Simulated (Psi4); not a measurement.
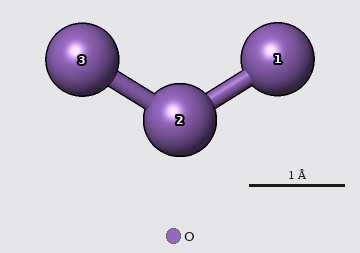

Figure 1. The structure as given in the input (ball-and-stick view, seen at a tilt; atoms are numbered from 1 in the order of the input). Bond lengths as drawn: O–O 1.25 Å.

**Single-point calculation, with input and output: O3**

- system: O3
- method: MP2/cc-pVTZ, RHF (Psi4 1.11)

The geometry was optimised with SVWN-RPA/def2-SVP.

**The input (calc.py)**
```python
import psi4

psi4.set_memory(1600000000)
psi4.set_num_threads(1)
psi4.set_output_file('run.log', False)

m = psi4.geometry("""
O
O 1 1.246395
O 2 1.246289 1 118.44932
symmetry c1
""")

psi4.set_options({
    'basis': 'cc-pVTZ',
    'freeze_core': True,
})

result = psi4.energy("mp2")
print(f'total energy {result:.8f} hartree = {result * 27.211386:.5f} eV')
```

Run on 1 thread of Intel Xeon @ 2.50GHz (Skylake/Cascade Lake), 192 GiB of memory available, shared host.

Command:
```bash
python calc.py
```

**Output**
```
gio,

    h
    h
    h

    -----------------------------------------------------------------------

    Memory:     1.5 GiB
    Threads:    1
                ecpint, einsums, f̶o̶r̶t̶e̶, gauxc, gcp, g̶d̶m̶a̶, geometric, g̶p̶u̶_̶d̶f̶c̶c̶,
                i̶n̶t̶e̶g̶r̶a̶t̶o̶r̶x̶x̶, i̶p̶i̶, libefp, m̶d̶i̶, m̶p̶2̶d̶, m̶r̶c̶c̶, ooo,
                o̶p̶e̶n̶f̶e̶r̶m̶i̶o̶n̶p̶s̶i̶4̶, pcmsolver, p̶s̶i̶4̶f̶o̶c̶k̶c̶i̶, p̶s̶i̶x̶a̶s̶,
                p̶y̶e̶i̶n̶s̶u̶m̶s̶, r̶e̶s̶p̶, s̶i̶m̶i̶n̶t̶, s̶n̶s̶m̶p̶2̶,
                v̶2̶r̶d̶m̶_̶c̶a̶s̶s̶c̶f̶

    SCF Algorithm Type (re)set to DF.

   => Loading Basis Set <=

    Name: CC-PVTZ
    Role: ORBITAL
    Keyword: BASIS

         ---------------------------------------------------------
                                   SCF
                              RHF Reference
                        1 Threads,   1525 MiB Core
         ---------------------------------------------------------

  ==> Geometry <==

    Molecular point group: c1
    Full point group: Cs

    Geometry (in Angstrom), charge = 0, multiplicity = 1:

       Center              X                  Y                   Z               Mass
    ------------   -----------------  -----------------  -----------------  -----------------
         O           -0.365261894657     1.028832896033     0.000000000000    15.994914619570
         O           -0.365261894657    -0.217562103967     0.000000000000    15.994914619570
         O            0.730523789314    -0.811270792066     0.000000000000    15.994914619570

  Running in c1 symmetry.

  Rotational constants: A =      3.88728  B =      0.45956  C =      0.41097 [cm^-1]
  Rotational constants: A = 116537.81315  B =  13777.24229  C =  12320.67686 [MHz]
  Nuclear repulsion =   70.160345813058584

  Charge       = 0
  Multiplicity = 1
  Electrons    = 24
  Nalpha       = 12
  Nbeta        = 12

  ==> Algorithm <==

  SCF Algorithm Type is DF.
  DIIS enabled.
  MOM disabled.
  Fractional occupation disabled.
  Guess Type is SAD.
  Energy threshold   = 1.00e-08
  Density threshold  = 1.00e-08
  Integral threshold = 1.00e-12

  ==> Primary Basis <==

  Basis Set: CC-PVTZ
    Blend: CC-PVTZ
    Number of shells: 30
    Number of basis functions: 90
    Number of Cartesian functions: 105
    Spherical Harmonics?: true
    Max angular momentum: 3

   => Loading Basis Set <=

    Name: (CC-PVTZ AUX)
    Role: JKFIT
    Keyword: DF_BASIS_SCF

  ==> Integral Setup <==

  DFHelper Memory: AOs need 0.016 GiB; user supplied 1.118 GiB.
  SCF_SUBTYPE=INCORE selected. In-core MEM_DF algorithm will be used.
  Using in-core AOs.

  ==> MemDFJK: Density-Fitted J/K Matrices <==

    J tasked:                   Yes
    K tasked:                   Yes
    wK tasked:                   No
    Memory [MiB]:              1144
    Algorithm:                 Core
    Schwarz Cutoff:           1E-12
    Mask sparsity (%):       0.0000
    Fitting Condition:        1E-10

   => Auxiliary Basis Set <=

  Basis Set: (CC-PVTZ AUX)
    Blend: CC-PVTZ-JKFIT
    Number of shells: 75
    Number of basis functions: 237
    Number of Cartesian functions: 288
    Spherical Harmonics?: true
    Max angular momentum: 4

  Minimum eigenvalue in the overlap matrix is 3.7090493999E-03.
  Reciprocal condition number of the overlap matrix is 8.6343859054E-04.
    Using symmetric orthogonalization.

  ==> Pre-Iterations <==

  SCF Guess: Superposition of Atomic Densities via on-the-fly atomic UHF (no occupation information).

   -------------------------
    Irrep   Nso     Nmo
   -------------------------
     A         90      90
   -------------------------
    Total      90      90
   -------------------------

  ==> Iterations <==

                           Total Energy        Delta E     RMS |[F,P]|

   @DF-RHF iter SAD:  -223.71286388519491   -2.23713e+02   0.00000e+00
   @DF-RHF iter   1:  -224.18638663508375   -4.73523e-01   7.52031e-03 DIIS/ADIIS
   @DF-RHF iter   2:  -224.22938512814886   -4.29985e-02   7.13138e-03 DIIS/ADIIS
   @DF-RHF iter   3:  -224.34701858474349   -1.17633e-01   5.31160e-04 DIIS/ADIIS
   @DF-RHF iter   4:  -224.34844693442446   -1.42835e-03   1.82931e-04 DIIS/ADIIS
   @DF-RHF iter   5:  -224.34873464814342   -2.87714e-04   7.24670e-05 DIIS
   @DF-RHF iter   6:  -224.34879224141872   -5.75933e-05   3.06148e-05 DIIS
   @DF-RHF iter   7:  -224.34880712863483   -1.48872e-05   1.14197e-05 DIIS
   @DF-RHF iter   8:  -224.34880882812533   -1.69949e-06   6.70359e-06 DIIS
   @DF-RHF iter   9:  -224.34880901172659   -1.83601e-07   1.97077e-06 DIIS
   @DF-RHF iter  10:  -224.34880903218050   -2.04539e-08   1.75164e-07 DIIS
   @DF-RHF iter  11:  -224.34880903243956   -2.59064e-10   3.89104e-08 DIIS
   @DF-RHF iter  12:  -224.34880903245255   -1.29887e-11   1.58151e-08 DIIS
   @DF-RHF iter  13:  -224.34880903245531   -2.75691e-12   7.30017e-09 DIIS
  Energy and wave function converged.

  ==> Post-Iterations <==

    Orbital Energies [Eh]
    ---------------------

    Doubly Occupied:

       1A    -20.920337     2A    -20.700306     3A    -20.700211
       4A     -1.776917     5A     -1.448829     6A     -1.081948
       7A     -0.842639     8A     -0.805406     9A     -0.796799
      10A     -0.561998    11A     -0.543650    12A     -0.487731

    Virtual:

      13A     -0.027629    14A      0.317721    15A      0.402063
      16A      0.635309    17A      0.680818    18A      0.699332
      19A      0.729705    20A      0.753458    21A      0.770444
      22A      0.806695    23A      0.837258    24A      0.879916
      25A      0.898476    26A      1.309612    27A      1.392662
      28A      1.406447    29A      1.425430    30A      1.479068
      31A      1.723710    32A      1.752950    33A      1.793760
      34A      1.805579    35A      2.093206    36A      2.242894
      37A      2.347070    38A      2.393979    39A      2.434877
      40A      2.522186    41A      2.523150    42A      2.749681
      43A      3.807561    44A      3.930412    45A      3.993384
      46A      4.073017    47A      4.092399    48A      4.178588
      49A      4.246308    50A      4.885526    51A      4.890761
      52A      4.895189    53A      4.936390    54A      5.009713
      55A      5.065925    56A      5.087749    57A      5.254819
      58A      5.306741    59A      5.501838    60A      5.503917
      61A      5.517488    62A      5.522426    63A      5.625557
      64A      5.832969    65A      5.883672    66A      6.113281
      67A      6.271727    68A      6.429596    69A      6.528480
      70A      6.559534    71A      6.616663    72A      6.632436
      73A      6.697758    74A      6.751199    75A      6.790945
      76A      6.860066    77A      6.864294    78A      6.879908
      79A      7.012806    80A      7.054365    81A      7.168199
      82A      7.222767    83A      7.471397    84A      7.561236
      85A      7.658842    86A      7.771988    87A      8.189607
      88A      8.224083    89A     11.022758    90A     13.097201

    Final Occupation by Irrep:
              A
    DOCC [    12 ]
    NA   [    12 ]
    NB   [    12 ]

  @DF-RHF Final Energy:  -224.34880903245531

   => Energetics <=

    Nuclear Repulsion Energy =             70.1603458130585835
    One-Electron Energy =                -447.6847678248543616
    Two-Electron Energy =                 153.1756129793404568
    Total Energy =                       -224.3488090324553070

Computation Completed

Properties will be evaluated at   0.000000,   0.000000,   0.000000 [a0]

Properties computed using the SCF density matrix

 Multipole Moments:

 ------------------------------------------------------------------------------------
     Multipole            Electronic (a.u.)      Nuclear  (a.u.)        Total (a.u.)
 ------------------------------------------------------------------------------------

 L = 1.  Multiply by 2.5417464519 to convert [e a0] to [Debye]
 Dipole X            :         -0.2765562            0.0000000           -0.2765562
 Dipole Y            :         -0.1651025           -0.0000000           -0.1651025
 Dipole Z            :          0.0000000            0.0000000            0.0000000
 Magnitude           :                                                    0.3220903

 ------------------------------------------------------------------------------------

	total time  =          2 seconds =       0.03 minutes

  //>>>>>>>>>>>>>>>>>>>>>>>>>>>>>>>>>>>//
  //               DFMP2               //
  //<<<<<<<<<<<<<<<<<<<<<<<<<<<<<<<<<<<//

   => Loading Basis Set <=

    Name: (CC-PVTZ AUX)
    Role: RIFIT
    Keyword: DF_BASIS_MP2

	 --------------------------------------------------------
	                          DF-MP2
	      2nd-Order Density-Fitted Moller-Plesset Theory
	              RMP2 Wavefunction,   1 Threads

	 --------------------------------------------------------

   => Auxiliary Basis Set <=

  Basis Set: (CC-PVTZ AUX)
    Blend: CC-PVTZ-RI
    Number of shells: 69
    Number of basis functions: 243
    Number of Cartesian functions: 303
    Spherical Harmonics?: true
    Max angular momentum: 4

	 --------------------------------------------------------
	                 NBF =    90, NAUX =   243
	 --------------------------------------------------------
	   CLASS    FOCC     OCC    AOCC    AVIR     VIR    FVIR
	   PAIRS       3      12       9      78      78       0
	 --------------------------------------------------------

	-----------------------------------------------------------
	 ==================> DF-MP2 Energies <====================
	-----------------------------------------------------------
	 Reference Energy          =    -224.3488090324553070 [Eh]
	 Singles Energy            =      -0.0000000000000000 [Eh]
	 Same-Spin Energy          =      -0.2051232618949145 [Eh]
	 Opposite-Spin Energy      =      -0.5620517388027141 [Eh]
	 Correlation Energy        =      -0.7671750006976286 [Eh]
	 Total Energy              =    -225.1159840331529267 [Eh]
	-----------------------------------------------------------
	 ================> DF-SCS-MP2 Energies <==================
	-----------------------------------------------------------
	 SCS Same-Spin Scale       =       0.3333333333333333 [-]
	 SCS Opposite-Spin Scale   =       1.2000000000000000 [-]
	 SCS Same-Spin Energy      =      -0.0683744206316382 [Eh]
	 SCS Opposite-Spin Energy  =      -0.6744620865632569 [Eh]
	 SCS Correlation Energy    =      -0.7428365071948950 [Eh]
	 SCS Total Energy          =    -225.0916455396502158 [Eh]
	-----------------------------------------------------------

	total time  =          0 seconds =       0.00 minutes
```

**Standard output**
```
total energy -225.11598403 hartree = -6125.71794 eV
```

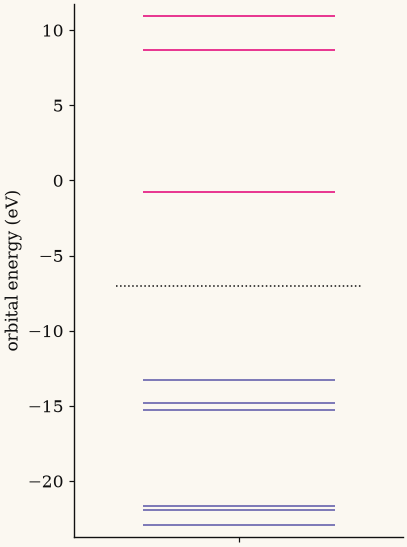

Figure 2. Orbital energies near the frontier (SCF reference); the dotted line parts filled from empty levels, and levels within 0.02 eV of each other stand side by side. Highest filled −13.27 eV, lowest empty −0.75 eV, 12.52 eV apart.

**Results in brief**

- outcome: converged
- total energy: −225.115984 hartree
- SCF energy: −224.348809 hartree
- MP2 energy: −225.115984 hartree
- correlation energy: −0.767175 hartree
- basis functions: 90
- HOMO of the SCF reference: −13.27 eV
- LUMO of the SCF reference: −0.75 eV
- wall time: 3.6 s
- peak memory: 0.21 GiB
